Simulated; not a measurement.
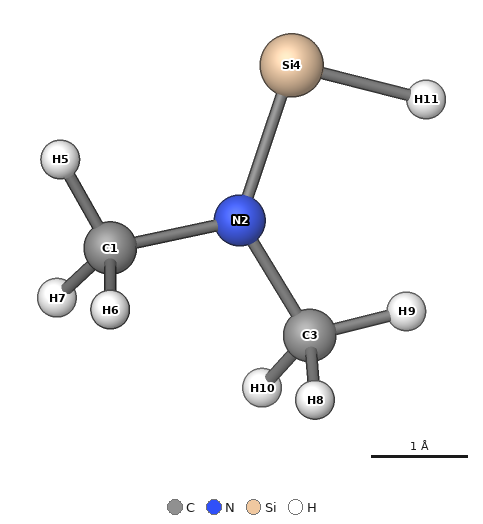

Figure 1. The structure (ball-and-stick view, seen at a tilt; atoms are numbered from 1 in the order of the input). Bond lengths as drawn: C–H 1.09 to 1.10 Å, C–N 1.45 Å, H–Si 1.53 Å and N–Si 1.71 Å.

**Single-point calculation of C2H7NSi**

C2H7NSi, set up with RKS r2SCAN50-d3bjatm/aug-cc-pVDZ.

The geometry comes from this level: PBE0-D4/def2-TZVP.

Input
```yaml
crystal:
  periodic: [true, true, true]
  atoms:
    - {symbol: C, position_ang: [-0.415510, 1.269384, -0.336511]}
    - {symbol: N, position_ang: [-0.117325, -0.149471, -0.341560]}
    - {symbol: C, position_ang: [0.522364, -0.574233, 0.885062]}
    - {symbol: Si, position_ang: [-0.528985, -1.098065, -1.706576]}
    - {symbol: H, position_ang: [-0.896742, 1.555690, -1.272921]}
    - {symbol: H, position_ang: [0.500100, 1.861441, -0.219888]}
    - {symbol: H, position_ang: [-1.085994, 1.525612, 0.492510]}
    - {symbol: H, position_ang: [1.462799, -0.031224, 1.041133]}
    - {symbol: H, position_ang: [0.733650, -1.640785, 0.847247]}
    - {symbol: H, position_ang: [-0.121100, -0.370167, 1.749908]}
    - {symbol: H, position_ang: [0.012045, -2.405283, -1.117705]}
basis:
  gaussian: {orbitals: aug-cc-pVDZ, fitting: {mean_field: cc-pVTZ-jkfit}}
hamiltonian: {xc: {name: r2SCAN50}, dispersion: d3bjatm, pseudopotentials: {relativity: scalar}}
output: {forces: true}
```

Machine: 4 threads of Arm Neoverse V2, 23 GiB of memory available, shared host.

Command:
```bash
dft run in.yaml --threads 4 --pin off --events-out ev --progress --plain --max-ram 10444MiB
```

Log
```
Error: YAML parse error: error: line 2 column 3: crystal: missing field `lattice` (a structure is typed as `lattice` and `atoms`, a molecule's as `atoms` in Å alone, or read from a run's directory, `checkpoint`)
 --> <input>:2:3
  |
1 | crystal:
2 |   periodic: [true, true, true]
  |   ^ crystal: missing field `lattice` (a structure is typed as `lattice` and `atoms`, a molecule's as `atoms` in Å alone, or read from a run's directory, `checkpoint`)
3 |   atoms:
4 |     - {symbol: C, position_ang: [-0.415510, 1.269384, -0.336511]}
  |
```

Outcome

```tsv
quantity	value
outcome	refused by the program
```

Diagnosis

This input holds a deliberate fault: periodic. The program refused the input: “YAML parse error: error: line 2 column 3: crystal: missing field `lattice` (a structure is typed as `lattice` and `atoms`, a molecule's as `atoms` in Å alone, or read from a run's directory, `checkpoint`) --> <input>:2:3 | 1 | crystal: 2 | periodic: [true, true, true] | ^ crystal: missing field `lattice` (a structure …”

Cost: the run behind this (11 atoms in its input) lasted 0.05 s of wall time on 4 threads of Arm Neoverse V2. The machine was shared, so the time is rough. The program was a development build.
